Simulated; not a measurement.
# Ga2H: a trial structure relaxed

Aim: relax a trial structure of Ga2H and see where it ends.

Program: an electronic-structure code. Level of theory: DFT PBE, scalar-relativistic, plane waves, PAW. These are calculated values, not measurements.

**1. Starting point**

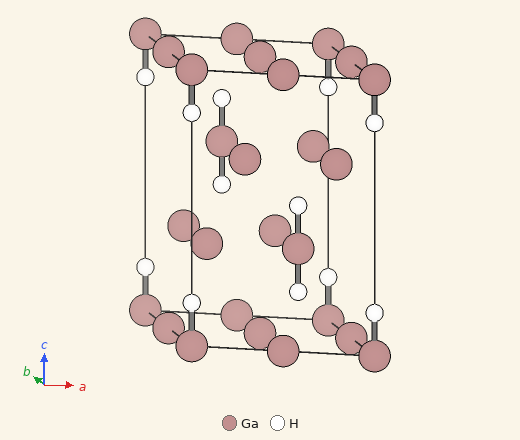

Start, viewed slightly off an axis; gallium pink, hydrogen white. Atoms on the faces are drawn again on the opposite ones. The cell drawn here is the conventional one.

Coordinates:

```cif
data_structure
_symmetry_space_group_name_H-M 'R-3m:H'
_symmetry_Int_Tables_number 166
_cell_length_a 6.2675
_cell_length_b 6.2675
_cell_length_c 9.2858
_cell_angle_alpha 90.000
_cell_angle_beta 90.000
_cell_angle_gamma 120.000
_cell_volume 315.90
loop_
_atom_site_label
_atom_site_type_symbol
_atom_site_symmetry_multiplicity
_atom_site_Wyckoff_symbol
_atom_site_fract_x
_atom_site_fract_y
_atom_site_fract_z
_atom_site_occupancy
Ga1 Ga 3 a 0.00000 0.00000 0.00000 1
Ga2 Ga 9 e 0.16667 0.33333 0.33333 1
H1 H 6 c 0.33333 0.66667 0.51062 1
```

The cell is invented: random cell by space group and Wyckoff sites (R-3m, No. 166). Its size is a rough estimate.

**2. Probe: one point on a coarse mesh**

File input.yaml:

```yaml
crystal:
  lattice:
    - [3.13376059, 1.80927752, 3.0952806]
    - [-3.13376059, 1.80927752, 3.0952806]
    - [0.0, -3.61855504, 3.0952806]
  atoms:
    - { symbol: Ga, position: [0.0, 0.0, 0.0] }
    - { symbol: Ga, position: [0.5, 0.5, 0.0] }
    - { symbol: Ga, position: [0.0, 0.5, 0.5] }
    - { symbol: Ga, position: [0.5, 0.0, 0.5] }
    - { symbol: H, position: [0.84395585, 0.84395585, 0.84395585] }
    - { symbol: H, position: [0.15604415, 0.15604415, 0.15604415] }
basis:
  ecutwfc: 420
kpoints:
  mp_grid: { grid: [6, 6, 6] }
hamiltonian:
  xc: pbe
scf:
  occupations: { method: gaussian, width: 0.1 }
  lower_state_search: "off"
output:
  forces: true
  stress: true
  eigenvalues: true
```

Run with:

```console
$ dft run input.yaml --threads 1 --pin off --max-ram 2560MiB --backend cpu --events-out ev --progress --plain --runs-dir out
```

The log of the run (excerpt; [...] marks lines left out):

```text
[...]
SCF converged after 8 iterations
Free energy (F): -15161.175849 eV
[...]
E sigma→0 (E₀):  -15161.169142 eV
Entropy (-TS):   -0.013413 eV (-2.235 meV/atom)
Fermi energy:    6.447591 eV
[...]
--- Forces (eV/Å), atoms counted from 1 ---
  atom   1  Ga     0.00000000     0.00000000     0.00000000
  atom   2  Ga     0.00000000     0.00000000     0.00000000
  atom   3  Ga    -0.00000000     0.00000000    -0.00000000
  atom   4  Ga     0.00000000    -0.00000000     0.00000000
  atom   5  H     -0.00000000     0.00000000    -2.38762346
  atom   6  H      0.00000000    -0.00000000     2.38762346
[...]
--- Stress (GPa, compression-positive) ---
       -4.602970      -0.000000      -0.000000
        0.000000      -4.602970       0.000000
       -0.000000       0.000000       7.543801
  P = ⅓ Tr σ = -0.5540 GPa (-5.540 kbar)
--- Band table (eV; the first three rows and the last of 32) ---
[...]
```

Wall time 1.8 s (1 thread of AMD EPYC 9R45 (Zen 5), shared host); peak memory 0.44 GiB.

Read-out: pressure -0.6 GPa, largest force 2.39 eV/Å, gap on this mesh none (metal). A cheap, loose relaxation comes first.

(Continued in part 2 of 3.)
